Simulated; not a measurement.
**What a change does: single-point calculation on C2H5FNSi**

System: C2H5FNSi, multiplicity 2, SMILES C=C[Si](N)F.
Method of run A: UKS PBE0-D4/def2-TZVPP.

The geometry comes from this level: PBE0-D4/def2-TZVP. Text and figures count atoms from 1; the logs count them from 0 in places.

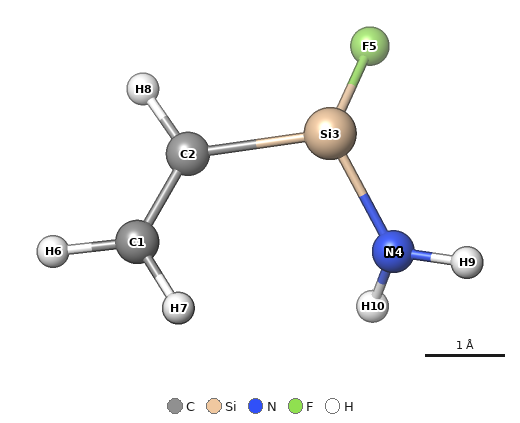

**Figure 1.** The structure (ball-and-stick view, seen at a tilt; atoms are numbered from 1 in the order of the input).

## Input file, run A
```yaml
crystal:
  periodic: [false, false, false]
  atoms:
    - {symbol: C, position_ang: [-0.738328, 1.181180, -0.941933]}
    - {symbol: C, position_ang: [-0.674199, -0.150418, -0.916980]}
    - {symbol: Si, position_ang: [0.665958, -1.076581, -0.046202]}
    - {symbol: N, position_ang: [1.160306, -0.187034, 1.316747]}
    - {symbol: F, position_ang: [0.086702, -2.544310, 0.286282]}
    - {symbol: H, position_ang: [-1.512538, 1.711641, -1.489140]}
    - {symbol: H, position_ang: [-0.013912, 1.795413, -0.414643]}
    - {symbol: H, position_ang: [-1.408315, -0.721518, -1.482216]}
    - {symbol: H, position_ang: [2.016613, -0.382512, 1.806147]}
    - {symbol: H, position_ang: [0.500911, 0.322940, 1.884938]}
basis:
  gaussian: {orbitals: def2-TZVPP}
magnetization: {spin_polarized: true, initial_magnetization: 1}
hamiltonian: {xc: pbe0, dispersion: d4}
output: {orbitals: {seedname: orbitals}}
```

Hardware: 4 CPU threads, shared host.

## Output (run A)
```
Functional definition: PBE0
  parameter a = 0.25
  parameter kappa = 0.804
  parameter beta = 0.06672455060314922
  exchange = (1 - a)*pbe_x(kappa = kappa, mu = beta*pi^2/3) + a*exact_x
  correlation = pbe_c(beta = beta)
1257 factors; their error is unknown
mean field evaluation 1: about -14217.2836 eV, gradient 6.0e1 eV
mean field evaluation 2: about -14187.4489 eV, gradient 9.0e1 eV
mean field evaluation 4: about -14232.9326 eV, gradient 1.0e1 eV
mean field evaluation 8: about -14233.4323 eV, gradient 2.0e-1 eV
mean field evaluation 16: about -14233.4662 eV, gradient 3.1e-3 eV
mean field -14233.46616617 eV, -523.0702338167 hartree, gradient 4.6e-5 eV, S^2 0.754308; 0 other end points of the search recorded, 0 dependent functions left out
reference -14233.46619747 eV, -523.0702349673 hartree; 24, 23 occupied and 212, 213 virtual orbitals, 1257 factors
Total energy: -14233.64681660 eV, -523.0768725976 hartree
```

The input of run B differs as follows (lines with − go, lines with + come):
```diff
-  gaussian: {orbitals: def2-TZVPP}
+  gaussian: {orbitals: def2-SVP}
```

Predict how the results change.

The total energy of run B is 245.3 kcal/mol higher, which measures the change of settings and not a stability. The HOMO goes from −5.78 to −5.64 eV. The LUMO goes from −1.99 to −1.90 eV. The basis functions go from 236 to 99.

## Output (run B)
```
Functional definition: PBE0
  parameter a = 0.25
  parameter kappa = 0.804
  parameter beta = 0.06672455060314922
  exchange = (1 - a)*pbe_x(kappa = kappa, mu = beta*pi^2/3) + a*exact_x
  correlation = pbe_c(beta = beta)
987 factors; integrals over basis functions are off by at most 1.5e-3 eV
mean field evaluation 1: about -14210.5239 eV, gradient 5.0e1 eV
mean field evaluation 2: about -14192.1133 eV, gradient 7.2e1 eV
mean field evaluation 4: about -14222.4429 eV, gradient 6.5e0 eV
mean field evaluation 8: about -14222.8204 eV, gradient 1.0e0 eV
mean field evaluation 16: about -14222.8286 eV, gradient 4.2e-3 eV
mean field -14222.82858812 eV, -522.6793100340 hartree, gradient 5.6e-5 eV, S^2 0.754441; 0 other end points of the search recorded, 0 dependent functions left out
reference -14222.82861564 eV, -522.6793110452 hartree; 24, 23 occupied and 75, 76 virtual orbitals, 987 factors
Total energy: -14223.00923476 eV, -522.6859486756 hartree
```

## The two runs side by side

```csv
quantity,run A,run B
outcome,converged,converged
total energy (hartree),−523.076873,−522.685949
HOMO (eV),−5.78,−5.64
LUMO (eV),−1.99,−1.90
⟨S²⟩,0.754,0.754
basis functions,236,99
wall time (shared host),4.3 s,2.7 s
```

Hardware used for the timed run behind this: 4 threads of Arm Neoverse V2. The machine was shared with other jobs. The program was a development build.
